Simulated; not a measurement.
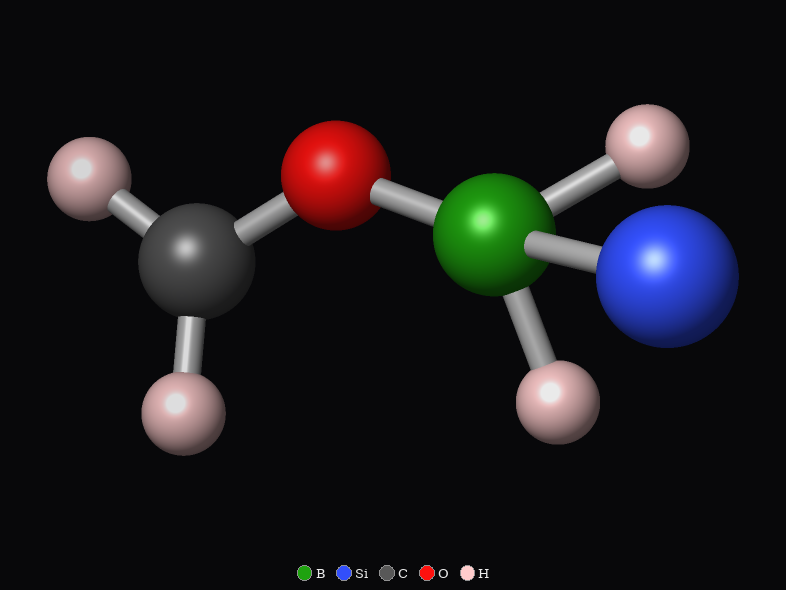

Charge +1, singlet. The computed structure is the end point of a PBE0-D4/def2-TZVP optimisation. No frequency run is at hand to confirm it as a minimum. Level of theory: RKS PBE0-D4/def2-TZVPP.

Computed properties:

The species is CH4BOSi(+).
- HOMO energy (Kohn–Sham orbital): −11.78 eV
- LUMO energy (Kohn–Sham orbital): −8.47 eV
- HOMO–LUMO gap: 3.31 eV
- dispersion correction: −10.0 kJ/mol

Cost: a run of the PBE0-D4/def2-TZVPP calculation behind this (8 atoms in its input) took 2.9 s of wall time on 2 threads of Intel Xeon Platinum 8259CL. The host was shared, so the time is rough. The program was a development build.
